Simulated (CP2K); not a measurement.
**SiH3IO (SMILES O[SiH2]I) at IPEA1-xTB**

What is the energy difference between two shapes of SiH3IO at IPEA1-xTB? 

The calculation is run with CP2K 2026.2.

3 further runs of the same task are left out: 1 for a known fault of the program, 1 that didn't finish, 1 set aside as unsound or not needed.

### 1 The system as given

The species is SiH3IO (6 atoms), meant as a singlet with charge 0. As SMILES, `O[SiH2]I`. The coordinates come from a GFN2-xTB relaxation. This is one conformer, not always the lowest.

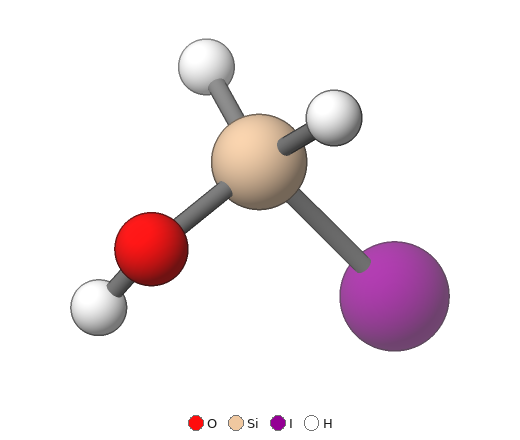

The structure, seen from a chosen angle (oxygen red, silicon light orange, iodine purple, hydrogen white).

### 2 A single-point energy at IPEA1-xTB

The input, molecule.inp:

```
&FORCE_EVAL
   METHOD Quickstep
   &DFT
      &QS
         METHOD XTB
         EPS_DEFAULT 1.0E-10
         &XTB
            GFN_TYPE TBLITE
            &TBLITE
               METHOD IPEA1
            &END TBLITE
            CHECK_ATOMIC_CHARGES F
         &END XTB
      &END QS
      &POISSON
         PERIODIC NONE
         POISSON_SOLVER ANALYTIC
      &END POISSON
      # self-consistent field
      &SCF
         SCF_GUESS ATOMIC
         EPS_SCF 1.0E-07
         MAX_SCF 150
         ADDED_MOS 8
         &DIAGONALIZATION
            ALGORITHM STANDARD
         &END DIAGONALIZATION
         &MIXING
            METHOD DIRECT_P_MIXING
            ALPHA 0.4
         &END MIXING
      &END SCF
      # extra output
      &PRINT
         &MOMENTS
            PERIODIC F
            REFERENCE COM
            MAX_MOMENT 1
         &END MOMENTS
         &MO ON
            ENERGIES T
            OCCUPATION_NUMBERS T
            NDIGITS 6
            &EACH
               QS_SCF 0
            &END EACH
            ADD_LAST NUMERIC
         &END MO
         &HIRSHFELD OFF
         &END HIRSHFELD
      &END PRINT
   &END DFT
   &SUBSYS
      &CELL
         ABC 19.5 18.7 18.7
         PERIODIC NONE
      &END CELL
      &COORD
         O     -1.255710    -0.327440     0.102980
         Si     0.231910     0.267550     0.274780
         I      1.803680    -1.086510    -1.067240
         H     -1.663380    -0.532160    -0.733230
         H      0.358260     1.614990    -0.250720
         H      0.525250     0.063560     1.673420
      &END COORD
      &TOPOLOGY
         &CENTER_COORDINATES
         &END CENTER_COORDINATES
      &END TOPOLOGY
   &END SUBSYS
&END FORCE_EVAL

&GLOBAL
   PROJECT_NAME molecule
   RUN_TYPE ENERGY
   PRINT_LEVEL MEDIUM
&END GLOBAL
```

On the command line:

```sh
$ OMP_NUM_THREADS=1 cp2k.psmp -i molecule.inp -o molecule.out
```

Output:

```text
CP2K| version string:                                       CP2K version 2026.2
 CP2K| Input file name                                              molecule.inp

 GLOBAL| Basis set file name                                           BASIS_SET
 GLOBAL| Potential file name                                           POTENTIAL
 GLOBAL| Coordinate file name                                      __STD_INPUT__
 GLOBAL| Method name                                                        CP2K
 GLOBAL| Project name                                                   molecule
 GLOBAL| Run type                                                         ENERGY
 GLOBAL| FFT library                                                       FFTW3
 GLOBAL| Diagonalization library                                       ScaLAPACK
 GLOBAL| Global print level                                               MEDIUM
 GLOBAL| Total number of message passing processes                             1
 GLOBAL| Number of threads for this process                                    1
 GLOBAL| CPU model name                                                  UNKNOWN

 CELL| Volume [angstrom^3]:                                          6818.955000
 CELL| Vector a [angstrom]:      19.500     0.000     0.000   |a| =    19.500000
 CELL| Vector b [angstrom]:       0.000    18.700     0.000   |b| =    18.700000
 CELL| Vector c [angstrom]:       0.000     0.000    18.700   |c| =    18.700000
 CELL| Angle (b,c), alpha [degree]:                                    90.000000
 CELL| Angle (a,c), beta  [degree]:                                    90.000000
 CELL| Angle (a,b), gamma [degree]:                                    90.000000
 CELL| Numerically orthorhombic:                                             YES
 CELL| Periodicity                                                          NONE

 GENERATE|  Preliminary Number of Bonds generated:                             0
 GENERATE|  Achieved consistency in connectivity generation.

                  #####   #####        #     #   #     #       #
                 #     # #     #      #    ##### #     #   # #####  ####
                 #     # #           #       #   ###   #       #   #    #
                 #     #  #####     #        #   #  #  #   #   #   ######
                 #   # #       #   #         #   #   # #   #   #   #
                 #    #  #     #  #          #   #  #  # # #   #    #   #
                  #### #  #####  #           #   ###   ##  #   #     ###

                                   IPEA1-xTB
                                 Version 0.0

 xTB| Parameter file                                             xTB1_parameters
 xTB| Basis expansion STO-NG                                                   6
 xTB| Basis expansion STO-NG for Hydrogen                                      4
 xTB| Repulsive pair potential accuracy                               0.1000E-09
 xTB| Repulsive enhancement factor                                      0.000000
 xTB| Halogen interaction potential                                            T
 xTB| Halogen interaction potential cutoff radius                         20.000
 xTB| Nonbonded interactions                                                   F
 xTB| vdW potential type:                                              DFTD3(BJ)
 xTB| D3 Dispersion: Parameter                                         dftd3.dat
 xTB| Huckel constants ks kp kd                        1.850     2.250     2.000
 xTB| Huckel constants ksp k2sh                                  2.080     2.850
 xTB| Mataga-Nishimoto exponent                                            2.000
 xTB| Repulsion potential exponent                                         1.500
 xTB| Coordination number scaling kcn(s) kcn(p) kc     0.006    -0.003    -0.005
 xTB| Electronegativity scaling                                           -0.007
 xTB| Halogen potential scaling kxr kx2                          1.300     0.440
 xTB| SCC mixer:                                                       AUTO
 xTB| tblite accuracy:                                                 1.000E+00
 xTB| tblite SCC mixer damping:                                            0.400
 xTB| tblite SCC mixer iterations:                                           250
 xTB| tblite SCC mixer memory:                                               250
 xTB| tblite SCC mixer solver:                                         GVD
 xTB| tblite SCC mixer omega0:                                         1.000E-02
 xTB| tblite SCC mixer min weight:                                     1.000E+00
 xTB| tblite SCC mixer max weight:                                     1.000E+05
 xTB| tblite SCC mixer weight factor:                                  1.000E-02

 ATOMIC KIND INFORMATION

  1. Atomic kind: O                                     Number of atoms:       1

     Orbital Basis Set                                                 O _STO-9G

       Number of orbital shell sets:                                           3
       Number of orbital shells:                                               3
       Number of primitive Cartesian functions:                               21
       Number of Cartesian basis functions:                                    5
       Number of spherical basis functions:                                    5
       Norm type:                                                              3

     AE Potential information for                                         Oxygen
       Gaussian exponent of the core charge distribution:               3.753049
       Electronic configuration (s p d ...):                       2   4   0   0

[... 103 lines left out ...]
 POISSON| Solver                                                        ANALYTIC
 POISSON| Periodicity                                                       NONE

 Extrapolation method: initial_guess

 Number of electrons:                                                         20
 Number of occupied orbitals:                                                 10
 Number of molecular orbitals:                                                29

 Number of orbital functions:                                                 29
 Number of independent orbital functions:                                     29

 SCF WAVEFUNCTION OPTIMIZATION

  Step     Update method      Time    Convergence         Total energy    Change
  ------------------------------------------------------------------------------
     1 TBLite/Diag 0.40E+00    0.0     0.74583719       -11.6878465406 -1.17E+01
     2 TBLite/Diag 0.40E+00    0.0     0.89818961       -11.5450956717  1.43E-01
     3 TBLite/Diag 0.40E+00    0.0     0.29131977       -12.3979637801 -8.53E-01
     4 TBLite/Diag 0.40E+00    0.0     0.04611352       -12.4281620702 -3.02E-02
     5 TBLite/Diag 0.40E+00    0.0     0.02183115       -12.4377095203 -9.55E-03
     6 TBLite/Diag 0.40E+00    0.0     0.03002728       -12.4428742148 -5.16E-03
     7 TBLite/Diag 0.40E+00    0.0     0.00389502       -12.4428046709  6.95E-05
     8 TBLite/Diag 0.40E+00    0.0     0.00488978       -12.4428696759 -6.50E-05
     9 TBLite/Diag 0.40E+00    0.0     0.00093122       -12.4428766699 -6.99E-06
    10 TBLite/Diag 0.40E+00    0.0     0.00030028       -12.4428773740 -7.04E-07
    11 TBLite/Diag 0.40E+00    0.0     0.00011267       -12.4428774093 -3.54E-08
    12 TBLite/Diag 0.40E+00    0.0     0.00002958       -12.4428774144 -5.03E-09
    13 TBLite/Diag 0.40E+00    0.0     0.00000237       -12.4428774144 -3.77E-11
    14 TBLite/Diag 0.40E+00    0.0     0.00000053       -12.4428774144 -1.05E-12
    15 TBLite/Diag 0.40E+00    0.0     0.00000003       -12.4428774144 -7.11E-15

  *** SCF run converged in    15 steps ***

  Core Hamiltonian energy:                                    -12.54110460664162
  Repulsive potential energy:                                   0.08326470044574
  Electrostatic energy:                                         0.01678916139147
  Self-consistent dispersion energy:                            0.00000000000000
  Non-self consistent dispersion energy:                       -0.00182666956952
  Correction for halogen bonding:                              -0.00000000003782
  Electronic entropic energy:                                  -0.00000000000000
  Fermi energy:                                                -0.25501141002073

  Total energy:                                               -12.44287741441175
  Total energy (extrapolated to T->0):                        -12.44287741441175

 MULLIKEN POPULATION ANALYSIS

  # Atom   Element   Kind        Atomic population                    Net charge
       1     O          1                 6.309774                     -0.309774
       2     Si         2                 3.814779                      0.185221
       3     I          3                 7.027867                     -0.027867
       4     H          4                 0.751824                      0.248176
       5     H          4                 1.051798                     -0.051798
       6     H          4                 1.043959                     -0.043959
 # Total charge                          20.000000                     -0.000000

 TB_DIPOLE| Dipole type                                             non-periodic
 TB_DIPOLE| Ref. Point [Bohr]      20.62200930      15.70949296      15.73462233
 TB_DIPOLE| Moment [a.u.]          -0.13753569      -0.07039491      -0.36624811
 TB_DIPOLE| Moment [Debye]         -0.34958083      -0.17892600      -0.93090976
 TB_DIPOLE| Derivative [a.u.]       0.00000000       0.00000000       0.00000000

 MO| EIGENVALUES AND OCCUPATION NUMBERS
 MO|
 MO|  Index      Eigenvalue [a.u.]        Eigenvalue [eV]             Occupation
 MO|      1              -0.971530             -26.436686               2.000000
 MO|      2              -0.874954             -23.808719               2.000000
 MO|      3              -0.671440             -18.270809               2.000000
[... 25 lines of this table left out ...]
 MO|     29               3.446645              93.787984               0.000000
 MO| Sum:                                                              20.000000
 MO| E(Fermi):           -0.255011 a.u.         -6.939213 eV
 MO| Band gap:            0.195590 a.u.          5.322276 eV

 ENERGY| Total FORCE_EVAL ( QS ) energy [hartree]            -12.442877414411745

 MEMORY| Estimated peak process memory [MiB]                                 143

 -------------------------------------------------------------------------------
 ----                             MULTIGRID INFO                            ----
 -------------------------------------------------------------------------------
 total grid count     :          4160              cutoff [a.u.]            1.00

 -------------------------------------------------------------------------------
 -                                                                             -
 -                                T I M I N G                                  -
 -                                                                             -
 -------------------------------------------------------------------------------
 SUBROUTINE                       CALLS  ASD         SELF TIME        TOTAL TIME
                                MAXIMUM       AVERAGE  MAXIMUM  AVERAGE  MAXIMUM
 CP2K                                 1  1.0    0.004    0.004    0.044    0.044
 qs_energies                          1  2.0    0.000    0.000    0.031    0.031
 scf_env_do_scf                       1  3.0    0.000    0.000    0.027    0.027
 scf_env_do_scf_inner_loop           15  4.0    0.001    0.001    0.027    0.027
 qs_scf_new_mos                      15  5.0    0.000    0.000    0.022    0.022
 calculate_dm_sparse                 16  6.0    0.000    0.000    0.013    0.013
 cp_dbcsr_plus_fm_fm_t               16  7.0    0.000    0.000    0.013    0.013
 dbcsr_multiply_generic              16  8.0    0.001    0.001    0.010    0.010
 qs_init_subsys                       1  2.0    0.002    0.002    0.008    0.008
 make_m2s                            32  9.0    0.000    0.000    0.005    0.005
 copy_dbcsr_to_fm                    31  6.4    0.000    0.000    0.004    0.004
 eigensolver                         16  6.0    0.001    0.001    0.004    0.004
 dbcsr_complete_redistribute         63  8.2    0.002    0.002    0.004    0.004
 qs_diis_b_step                      14  6.0    0.000    0.000    0.004    0.004
 qs_env_setup                         1  3.0    0.000    0.000    0.003    0.003
 -------------------------------------------------------------------------------

 -------------------------------------------------------------------------------
```

Wall time 0.42 s (1 thread of Arm Neoverse N1, shared host); peak memory 0.14 GiB.

[end of part 1 of 2]
